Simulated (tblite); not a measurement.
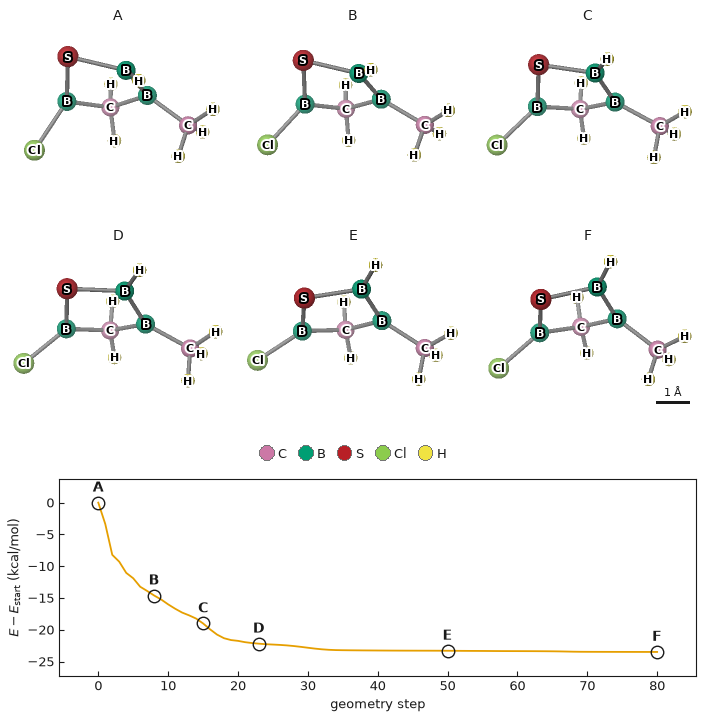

Frames of a relaxation of C₂H₆B₃ClS, marked on the history of the run. The picture is a ball-and-stick view, seen from a free direction.

All numbers below come from GFN2-xTB geometry optimisation, gas phase (tblite 0.8.0). 

Describe the path.

Answer. Over 80 geometry steps the energy falls by 23.5 kcal/mol. The largest move after the best rigid fit is that of an H atom, 1.25 Å. By element the largest moves are H 1.25 Å, S 0.82 Å, Cl 0.57 Å, B 0.39 Å, C 0.14 Å. Some distances before and after: B–Cl 1.851 → 1.706 Å, B–S 1.870 → 1.793 Å, B–S 1.871 → 1.835 Å, C–H 1.121 → 1.088 Å. Bond angles that change, for instance: B–B–H 117.5° → 137.2°, C–B–B 120.4° → 129.0°, B–S–B 87.0° → 94.5°. Among other motions, torsion angles change about B–S by about 35°, B–C by about 20°. Cost: 0.56 s on 1 thread of Arm Neoverse V1 (shared host). From step 0 to 8: an H atom moves most (0.36 Å), energy −14.6 kcal/mol. From step 8 to 15: an H atom moves most (0.33 Å), energy −4.39 kcal/mol. From step 15 to 23: an H atom moves most (0.33 Å), energy −3.19 kcal/mol. From step 23 to 50: the S atom moves most (0.37 Å), energy −1.11 kcal/mol. From step 50 to 80: the Cl atom moves most (0.32 Å), energy −0.19 kcal/mol.

```tsv
step	E − E(0), kcal/mol
0	0.00
1	-3.36
2	-8.21
3	-9.29
4	-11.05
5	-11.90
6	-13.23
7	-13.90
8	-14.62
9	-15.24
10	-16.01
14	-18.24
17	-20.76
21	-21.95
25	-22.33
28	-22.57
32	-23.08
36	-23.23
39	-23.26
43	-23.28
47	-23.29
51	-23.31
54	-23.33
58	-23.36
62	-23.37
65	-23.39
69	-23.47
73	-23.48
76	-23.49
80	-23.49
```
